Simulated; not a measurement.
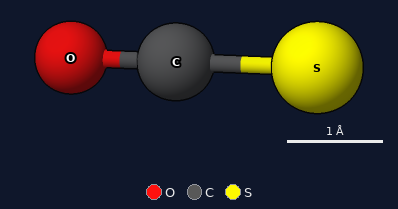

Figure 1. The structure (ball-and-stick view, seen at a tilt). Bond lengths as drawn: C–O 1.15 Å and C–S 1.56 Å.

Single-point calculation of COS

The run: single-point calculation of COS, SMILES O=C=S. Method and program: CAM-B3LYP/def2-TZVP, RKS.

The geometry comes from this level: PBE0-D4/def2-TZVP.

Input:
```yaml
crystal:
  periodic: [false, false, false]
  atoms:
    - {symbol: O, position_ang: [0.921990, 0.684410, 0.582150]}
    - {symbol: C, position_ang: [0.096740, 0.071800, 0.061080]}
    - {symbol: S, position_ang: [-1.018720, -0.756210, -0.643230]}
basis:
  gaussian:
    orbitals: def2-TZVP
magnetization:
  spin_polarized: false
  initial_magnetization: 0
hamiltonian:
  xc: {name: CAM-B3LYP}
accuracy: high
output:
  orbitals: {seedname: orbitals}
```

Hardware: 1 thread of AMD EPYC (Zen 5), 32 GiB of memory available, shared host.

Launch command:
```bash
dft run in.yaml --threads 1 --pin off --max-ram 3480MiB --events-out events.jsonl --progress --plain --runs-dir runs
```

Output:
```
Functional definition: CAM-B3LYP
  name "CAM-B3LYP"
  parameter alpha = 0.19
  parameter beta = 0.46
  parameter omega = 0.33/bohr
  parameter ac = 0.81
  exchange = (1 - alpha - beta)*b88_x + beta*b88_x_sr(omega) + alpha*exact_x + beta*exact_x_lr(omega)
  correlation = (1 - ac)*vwn5_c + ac*lyp_c
1426 factors; integrals over basis functions are off by at most 3.9e-9 eV
267 factors; integrals over basis functions are off by at most 2.3e-9 eV
mean field evaluation 1: about -13917.7104 eV, gradient 4.0e1 eV
mean field evaluation 2: about -13910.8030 eV, gradient 7.4e1 eV
mean field evaluation 4: about -13920.4186 eV, gradient 1.8e0 eV
mean field evaluation 8: about -13920.4292 eV, gradient 1.5e-2 eV
mean field evaluation 16: about -13920.4292 eV, gradient 1.5e-6 eV
mean field -13920.42919784 eV, -511.5663374149 hartree, gradient 2.5e-8 eV, S^2 0.000000; 0 other end points of the search recorded, 0 dependent functions left out
reference -13920.42921143 eV, -511.5663379142 hartree; 15, 15 occupied and 84, 84 virtual orbitals, 1426 factors
Total energy: -13920.42921143 eV, -511.5663379142 hartree
```

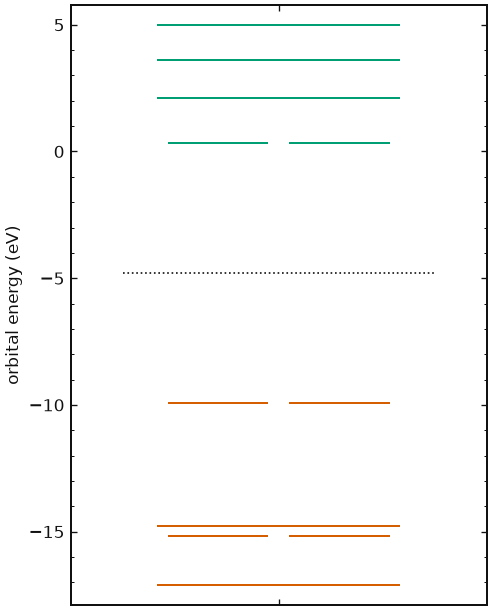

Figure 2. Orbital energies near the frontier; the dotted line parts filled from empty levels, and levels within 0.02 eV of each other stand side by side. Highest filled −9.94 eV, lowest empty 0.34 eV, 10.28 eV apart.

Results in brief:

- outcome: converged
- total energy: −511.566338 hartree
- basis functions: 99
- SCF solution under orbital rotations: stable
- HOMO: −9.94 eV
- LUMO: 0.34 eV
- wall time: 2.3 s
- peak memory: 0.25 GiB
